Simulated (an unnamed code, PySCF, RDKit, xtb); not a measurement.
# MgSiPH4F: a search for the lowest isomer, part 3 of 3

Given the formula MgSiPH4F and nothing else, which arrangement of the atoms is the most stable in the gas at 298.15 K, and what are its properties?

xtb, the unnamed code and PySCF; isolated molecules. Earlier steps stand in the parts before.

### Step 14. Frequencies after a tight-binding relaxation (GFN2-xTB)

The input, start.xyz:

```xyz
8
c964a
F     -2.790275     3.305803     0.660800
Mg    -1.404445     2.530669    -0.104348
P      0.467763     1.524568    -1.304583
Si     0.928848     0.028319     0.323774
H      1.379533     2.515093    -0.805213
H     -0.085021    -1.065945     0.216155
H      2.288695    -0.559547     0.129860
H      0.864016     0.554609     1.727836
```

The run is started by

```bash
$ xtb start.xyz --gfn 2 --ohess tight
```

Standard output (excerpt; [...] marks lines left out):

```text
[...]
         ::                     SUMMARY                     ::
         :::::::::::::::::::::::::::::::::::::::::::::::::::::
         :: total energy             -11.644696108702 Eh    ::
         :: gradient norm              0.000318097657 Eh/a0 ::
         :: HOMO-LUMO gap              2.522021466287 eV    ::
         ::.................................................::
         :: SCC energy               -11.697699924806 Eh    ::
         :: -> isotropic ES            0.092908562995 Eh    ::
         :: -> anisotropic ES          0.003745312323 Eh    ::
         :: -> anisotropic XC          0.001973000453 Eh    ::
         :: -> dispersion             -0.005288231537 Eh    ::
         :: repulsion energy           0.053003816104 Eh    ::
         :: add. restraining           0.000000000000 Eh    ::
         :: total charge              -0.000000000000 e     ::
         :::::::::::::::::::::::::::::::::::::::::::::::::::::
[...]
          | TOTAL ENERGY              -11.644696108708 Eh   |
          | TOTAL ENTHALPY            -11.601832314451 Eh   |
          | TOTAL FREE ENERGY         -11.643419847136 Eh   |
          | GRADIENT NORM               0.000317951117 Eh/α |
[...]
```

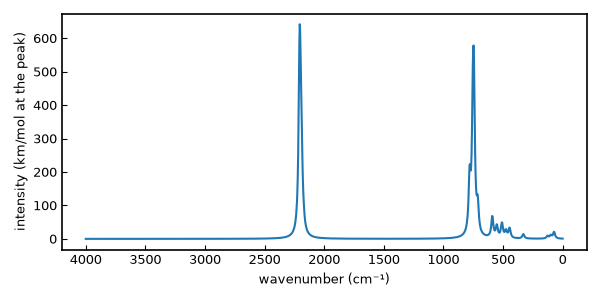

Harmonic infrared spectrum, unscaled, lines broadened by 10 cm⁻¹.

### Step 15. Electronic excitations (TD-PBE0/def2-SVPD)

An in-house driver calls PySCF's response routines at TD-PBE0/def2-SVPD; it has no typed input.

Standard output:

```text
coarse grid: 8440 points
cycle   1  E = -932.2817911299  dE = -1.209e-01  |g| = 6.646e-01  |ddm| = 3.079e+00
cycle   2  E = -932.0091026987  dE =  2.727e-01  |g| = 1.422e+00  |ddm| = 1.661e+00
cycle   3  E = -932.3690639924  dE = -3.600e-01  |g| = 6.086e-02  |ddm| = 1.029e+00
cycle   4  E = -932.3696076665  dE = -5.437e-04  |g| = 4.900e-02  |ddm| = 2.231e-01
cycle   5  E = -932.3705314325  dE = -9.238e-04  |g| = 3.846e-03  |ddm| = 1.008e-01
cycle   6  E = -932.3705350918  dE = -3.659e-06  |g| = 1.185e-03  |ddm| = 7.270e-03
final grid: 68480 points
cycle   7  E = -932.4695869073  dE = -1.233e-05  |g| = 1.453e-03  |ddm| = 3.679e-02
cycle   8  E = -932.4695871422  dE = -2.349e-07  |g| = 1.211e-03  |ddm| = 4.715e-03
cycle   9  E = -932.4695875719  dE = -4.297e-07  |g| = 3.717e-04  |ddm| = 2.274e-03
cycle  10  E = -932.4695875969  dE = -2.502e-08  |g| = 1.275e-04  |ddm| = 3.655e-04
cycle  11  E = -932.4695876003  dE = -3.371e-09  |g| = 2.532e-05  |ddm| = 1.736e-04
cycle  12  E = -932.4695876005  dE = -2.119e-10  |g| = 8.835e-06  |ddm| = 5.572e-05
converged SCF energy = -932.4695876005

Static polarisability (au): isotropic 82.113, principal 67.390 81.033 97.917

Singlet excitations
state   eV       nm        f      main configurations
  1   4.7637    260.3   0.12573   H->L 0.95
  2   5.1745    239.6   0.01713   H->L+1 0.96
  3   5.6724    218.6   0.05931   H-1->L 0.52, H->L+2 0.46
  4   5.7441    215.8   0.07240   H->L+2 0.50, H-1->L 0.44
  5   6.0864    203.7   0.02239   H->L+3 0.79, H-1->L+1 0.13
  6   6.3271    196.0   0.01493   H->L+4 0.70, H-1->L+1 0.21
  7   6.5569    189.1   0.10940   H-1->L+1 0.47, H-1->L+2 0.19, H->L+4 0.17
  8   6.7590    183.4   0.01633   H->L+5 0.82

Triplet excitations (Tamm-Dancoff, eV): 4.0113 4.8059 5.1678
```

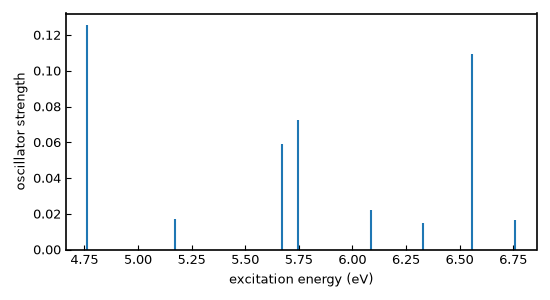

Vertical excitations as sticks.

The roots found:

```
excited state  energy (eV)  strength
            1        4.764    0.1257
            2        5.175    0.0171
            3        5.672    0.0593
            4        5.744    0.0724
            5        6.086    0.0224
            6        6.327    0.0149
            7        6.557    0.1094
            8        6.759    0.0163
```

### Step 16. NMR shieldings (GIAO PBE0/pcSseg-1)

An in-house driver calls PySCF's response routines at GIAO PBE0/pcSseg-1; it has no typed input.

Standard output:

```text
coarse grid: 8440 points
cycle   1  E = -932.6208570305  dE = -8.114e-02  |g| = 7.349e-01  |ddm| = 2.594e+00
cycle   2  E = -932.3659423043  dE =  2.549e-01  |g| = 1.449e+00  |ddm| = 1.551e+00
cycle   3  E = -932.7164697557  dE = -3.505e-01  |g| = 7.321e-02  |ddm| = 1.057e+00
cycle   4  E = -932.7171942860  dE = -7.245e-04  |g| = 5.868e-02  |ddm| = 2.057e-01
cycle   5  E = -932.7183141758  dE = -1.120e-03  |g| = 5.732e-03  |ddm| = 9.423e-02
cycle   6  E = -932.7183191967  dE = -5.021e-06  |g| = 1.308e-03  |ddm| = 5.789e-03
final grid: 68480 points
cycle   7  E = -932.7461288399  dE = -1.702e-05  |g| = 2.470e-03  |ddm| = 1.264e-02
cycle   8  E = -932.7461289537  dE = -1.138e-07  |g| = 1.962e-03  |ddm| = 4.352e-03
cycle   9  E = -932.7461297443  dE = -7.906e-07  |g| = 6.022e-04  |ddm| = 2.872e-03
cycle  10  E = -932.7461298136  dE = -6.929e-08  |g| = 1.110e-04  |ddm| = 5.735e-04
cycle  11  E = -932.7461298152  dE = -1.569e-09  |g| = 5.238e-05  |ddm| = 1.456e-04
cycle  12  E = -932.7461298158  dE = -6.257e-10  |g| = 7.739e-06  |ddm| = 7.185e-05
converged SCF energy = -932.7461298158

GIAO shielding tensors (ppm)
atom      isotropic    diamagn.    paramagn.     s11        s22        s33       span
  0 F      384.862     474.302     -89.440    330.410    339.984    484.193    153.784
  1 Mg     502.263     709.542    -207.279    397.227    403.011    706.551    309.324
  2 P      710.554     967.092    -256.538    649.768    672.416    809.479    159.710
  3 Si     432.986     878.538    -445.551    402.040    424.184    472.735     70.695
  4 H       31.224      28.502       2.722     25.441     26.848     41.385     15.944
  5 H       27.066      28.643      -1.577     23.810     24.777     32.611      8.801
  6 H       26.846      28.044      -1.198     22.992     24.324     33.223     10.230
  7 H       26.803      28.756      -1.952     22.111     25.617     32.683     10.572
```

Isotropic shieldings, averaged over atoms that the bond graph makes equivalent (absolute, not shifts):

```
     atoms  shielding (ppm)
        F1            384.9
       Mg2            502.3
        P3            710.6
       Si4            433.0
        H5            31.22
H6, H7, H8            26.91
```

### Step 17. The cation at the same geometry (PBE0/def2-TZVPD)

The input, input.yaml:

```yaml
crystal:
  periodic: [false, false, false]
  atoms:
    - symbol: F
      position_ang: [-2.790275, 3.305803, 0.660800]
    - symbol: Mg
      position_ang: [-1.404445, 2.530669, -0.104348]
    - symbol: P
      position_ang: [0.467763, 1.524568, -1.304583]
    - symbol: Si
      position_ang: [0.928848, 0.028319, 0.323774]
    - symbol: H
      position_ang: [1.379533, 2.515093, -0.805213]
    - symbol: H
      position_ang: [-0.085021, -1.065945, 0.216155]
    - symbol: H
      position_ang: [2.288695, -0.559547, 0.129860]
    - symbol: H
      position_ang: [0.864016, 0.554609, 1.727836]
basis:
  gaussian: {orbitals: def2-TZVPD}
total_charge: 1
magnetization: {spin_polarized: true, initial_magnetization: 1}
hamiltonian: {xc: {name: PBE0}}
```

The run is started by

```bash
$ dft run input.yaml --threads 2 --pin off --max-ram 4350MiB --events-out events.jsonl --progress --plain --runs-dir runs
```

Standard output (excerpt; [...] marks lines left out):

```text
Warning: RAYON_NUM_THREADS=2 ignored (pool sized by the plan → 2); use --threads N
[... 2 set-up lines as earlier in the session ...]
[...]
1297 factors; their error is unknown
[...]
mean field -25375.51726038 eV, -932.5330591754 hartree, gradient 4.3e-5 eV, S^2 0.757675; 2 other end points of the search recorded, 0 dependent functions left out
reference -25375.51730747 eV, -932.5330609062 hartree; 27, 26 occupied and 170, 171 virtual orbitals, 1297 factors
Total energy: -25375.51730747 eV, -932.5330609062 hartree
```

Run time: 11 s. Hardware: 2 threads of Arm Neoverse V1, shared host; peak memory 0.67 GiB.

Difference from the parent: 9.12 eV.

### Step 18. The anion at the same geometry (PBE0/def2-TZVPD)

The input, input.yaml:

```yaml
crystal:
  periodic: [false, false, false]
  atoms:
    - {symbol: F, position_ang: [-2.790275, 3.305803, 0.660800]}
    - {symbol: Mg, position_ang: [-1.404445, 2.530669, -0.104348]}
    - {symbol: P, position_ang: [0.467763, 1.524568, -1.304583]}
    - {symbol: Si, position_ang: [0.928848, 0.028319, 0.323774]}
    - {symbol: H, position_ang: [1.379533, 2.515093, -0.805213]}
    - {symbol: H, position_ang: [-0.085021, -1.065945, 0.216155]}
    - {symbol: H, position_ang: [2.288695, -0.559547, 0.129860]}
    - {symbol: H, position_ang: [0.864016, 0.554609, 1.727836]}
basis:
  gaussian:
    orbitals: def2-TZVPD
hamiltonian:
  xc: pbe0
scf:
  lower_state_search: "off"
magnetization:
  spin_polarized: true
  initial_magnetization: 1
total_charge: -1
```

The run is started by

```bash
$ dft run input.yaml --threads 2 --pin off --max-ram 4350MiB --events-out events.jsonl --progress --plain --runs-dir runs
```

Standard output (excerpt; [...] marks lines left out):

```text
Warning: RAYON_NUM_THREADS=2 ignored (pool sized by the plan → 2); use --threads N
[... 2 set-up lines as earlier in the session ...]
[...]
1297 factors; their error is unknown
[...]
mean field -25384.93778252 eV, -932.8792569789 hartree, gradient 6.5e-6 eV, S^2 0.751609; 0 other end points of the search recorded, 0 dependent functions left out
reference -25384.93782663 eV, -932.8792585998 hartree; 28, 27 occupied and 169, 170 virtual orbitals, 1297 factors
Total energy: -25384.93782663 eV, -932.8792585998 hartree
Checks for a lower state left out: stability, starts, cluster_reference, orbital_swaps, neighbouring_geometries, increment
```

It took 7.2 s on 2 threads of Arm Neoverse V1, shared host; peak memory 0.59 GiB.

Parent less the species with the added electron: 0.30 eV.

### Step 19. The triplet at the same geometry (PBE0/def2-TZVPD)

The input, input.yaml:

```yaml
crystal:
  periodic: [false, false, false]
  atoms:
    - symbol: F
      position_ang: [-2.790275, 3.305803, 0.660800]
    - symbol: Mg
      position_ang: [-1.404445, 2.530669, -0.104348]
    - symbol: P
      position_ang: [0.467763, 1.524568, -1.304583]
    - symbol: Si
      position_ang: [0.928848, 0.028319, 0.323774]
    - symbol: H
      position_ang: [1.379533, 2.515093, -0.805213]
    - symbol: H
      position_ang: [-0.085021, -1.065945, 0.216155]
    - symbol: H
      position_ang: [2.288695, -0.559547, 0.129860]
    - symbol: H
      position_ang: [0.864016, 0.554609, 1.727836]
basis:
  gaussian: {orbitals: def2-TZVPD}
magnetization: {spin_polarized: true, initial_magnetization: 2}
hamiltonian: {xc: {name: PBE0}}
```

The run is started by

```bash
$ dft run input.yaml --threads 2 --pin off --max-ram 4350MiB --events-out events.jsonl --progress --plain --runs-dir runs
```

Standard output (excerpt; [...] marks lines left out):

```text
Warning: RAYON_NUM_THREADS=2 ignored (pool sized by the plan → 2); use --threads N
[... 2 set-up lines as earlier in the session ...]
[...]
1297 factors; their error is unknown
[...]
mean field -25380.64587332 eV, -932.7215322250 hartree, gradient 2.9e-5 eV, S^2 2.007552; 6 other end points of the search recorded, 0 dependent functions left out
reference -25380.64592126 eV, -932.7215339866 hartree; 28, 26 occupied and 169, 171 virtual orbitals, 1297 factors
Total energy: -25380.64592126 eV, -932.7215339866 hartree
```

Wall time 16 s (2 threads of Arm Neoverse V1, shared host); peak memory 0.67 GiB.

It lies 4.00 eV above the singlet.

### Step 20. Stability of the closed-shell solution (PBE0/def2-SVP)

The input, input.py:

```python
from pyscf import gto, dft

system = gto.M(
    atom=[
    ('F', (-2.790275, 3.305803, 0.660800)),
    ('Mg', (-1.404445, 2.530669, -0.104348)),
    ('P', (0.467763, 1.524568, -1.304583)),
    ('Si', (0.928848, 0.028319, 0.323774)),
    ('H', (1.379533, 2.515093, -0.805213)),
    ('H', (-0.085021, -1.065945, 0.216155)),
    ('H', (2.288695, -0.559547, 0.129860)),
    ('H', (0.864016, 0.554609, 1.727836)),
],
    max_memory=3100,
    verbose=3,
    charge=0,
    basis='def2-svp',
)

mf = dft.RKS(system, xc='pbe0')
mf = mf.density_fit(auxbasis='def2-universal-jkfit')
mf.max_cycle = 100
mf.grids.level = 3
mf.kernel()
if not mf.converged:
    mf = mf.newton().run(mf.mo_coeff, mf.mo_occ)

energy = mf.e_tot
print('Final energy', energy)
mo_i, mo_e, stable_i, stable_e = mf.stability(internal=True, external=True, return_status=True)
print('stable: internal', stable_i, 'external', stable_e)
```

The run is started by

```bash
$ OMP_NUM_THREADS=2 python input.py
```

Standard output:

```text
converged SCF energy = -932.451995051883
Final energy -932.4519950518827
<class 'pyscf.df.df_jk.DFRKS'> wavefunction is stable in the internal stability analysis
<class 'pyscf.df.df_jk.DFRKS'> wavefunction is stable in the real -> complex stability analysis
<class 'pyscf.df.df_jk.DFRKS'> wavefunction is stable in the RHF/RKS -> UHF/UKS stability analysis
stable: internal True external True
```

### Step 21. Outcome

The summary covers parts 1 to 3.

| quantity | value |
| --- | --- |
| lowest structure found | [F][Mg][P@H][SiH3], singlet, C1 |
| next finalist | [F]1[MgH][PH][SiH2]1 ‡, singlet, 5.4 kcal/mol higher in G |
| share at equilibrium, among the finalists | 100.0 % |
| funnel | 68 starts, 53 minima at GFN2-xTB, 20 screening runs, 1 rescued, 6 relaxed, 3 ranked |
| harmonic wavenumbers, lowest and highest (r2SCAN-D4/def2-SVP) | 58 and 2351 cm⁻¹ |
| rotational constants, same geometry | 0.2172, 0.04566, 0.03857 cm⁻¹ |
| dipole moment (PBE0/def2-TZVPD) | 1.34 D |
| HOMO energy (PBE0/def2-TZVPD) | -7.21 eV |
| LUMO energy (PBE0/def2-TZVPD) | -1.57 eV |
| HOMO–LUMO gap (PBE0/def2-TZVPD) | 5.64 eV |
| lowest excitation (TD-PBE0/def2-SVPD) | 4.76 eV (f = 0.126) |
| lowest triplet excitation, same level, Tamm-Dancoff | 4.01 eV |
| vertical ionisation energy | 9.12 eV |
| vertical electron affinity | 0.30 eV |
| vertical triplet less singlet | +4.00 eV |

What this shows: `[F][Mg][P@H][SiH3]` comes out lowest. The margin of 5.4 kcal/mol over the next finalist is beyond the usual error of the last level; it says nothing of structures that weren't ranked. GFN2-xTB, r2SCAN-D4/def2-SVP, r2SCAN-D4/def2-SVP, relaxed, HF/def2-TZVP and MP2/def2-TZVP already put its bonding pattern lowest among the structures in one piece; HF/STO-3G favours the singlet [F][Mg][SiH2]P. 6 minima inside the window were never screened. The search is not exhaustive (a finite list of starts, one conformer a finalist), so a lower isomer can't be ruled out. Patterns outside the rules of the enumeration were met only by chance. Bonds to the alkali or alkaline-earth atom are largely ionic, and its place along soft bends is ill-defined.

‡ marks the bonded skeleton alone, with all bonds drawn single: no Lewis structure was assigned that passes a check against the bond lengths.
